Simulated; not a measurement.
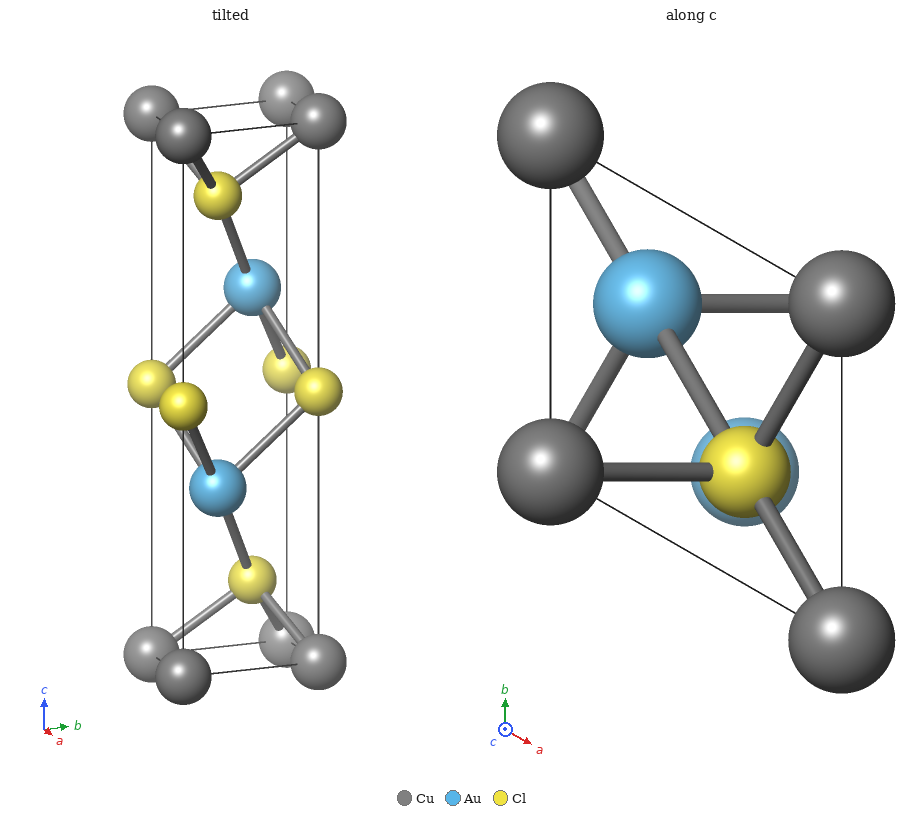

The image is a ball-and-stick drawing of a crystal, viewed slightly off an axis and along the c axis. Thin lines show the conventional unit cell, with boundary atoms drawn in all their periodic places. Cell: a = 3.54 Å, b = 3.54 Å, c = 10.90 Å, α = 90.00°, β = 90.00°, γ = 120.00°.

The structure comes from a structure type filled with these elements by a generator (whether the compound takes this form wasn't checked). Earlier steps of the study, as a rule a relaxation of our own, may have changed the cell and positions, so they can lie some per cent off the listed ones. The program was used for an electronic-structure calculation on it.

Describe the arrangement of the atoms.

The material is CuAu₂Cl₃. The space group is P-3m1 (No. 164); the lattice is primitive hexagonal. It has 6 atoms to the cell (1 Cu, 2 Au, 3 Cl). Each Cu has six Cl in an octahedral arrangement at about 2.5 Å. Au is linked to six Cl in a distorted octahedral arrangement at about 2.8 to 2.9 Å. Cl takes two kinds of site: 2d with three Cu and three Au in a distorted octahedral arrangement (about 2.5 Å to Cu, 2.9 Å to Au); 1b with six Au in a distorted octahedral arrangement at about 2.8 Å. The bonds build a three-dimensional framework.

The calculation used an electronic-structure code, DFT PBE, scalar-relativistic, plane waves, PAW, with a cutoff energy of 420 eV, a 12×12×4 k-point grid, Gaussian smearing of 0.1 eV, no spin polarisation.

Does it come out as a metal, or with a gap?

A metal: bands cross the Fermi level.

How are the electrons shared out in a Bader analysis?

Cu +0.72 e; Au +0.35 e; Cl -0.52 to -0.37 e.

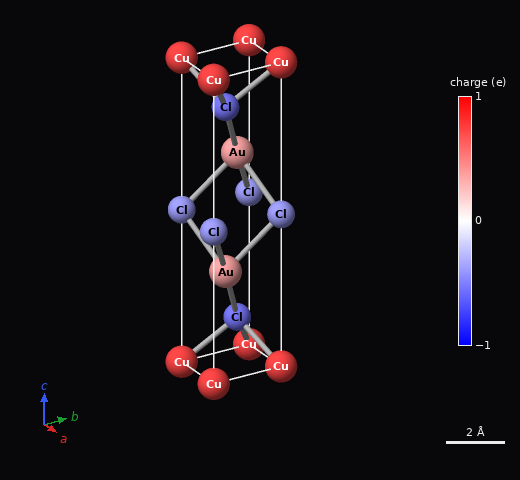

The atoms coloured by those charges. The run's cell of 6 atoms is drawn.

Has the structure come to rest?

Yes. The largest force is 0.01 eV/Å. The pressure is 0.0 GPa, close to zero.

Timing: the PBE single point behind this (6 atoms in its input) took 3.5 min of wall time on one thread of Intel Xeon at 2.5 GHz (Skylake/Cascade Lake), with a peak memory of 0.78 GiB. The command was `dft run input.yaml --threads 1 --pin off --max-ram 2560MiB --backend cpu --events-out ev --progress --plain --runs-dir out`. The host was shared with other jobs. The program was a development build.
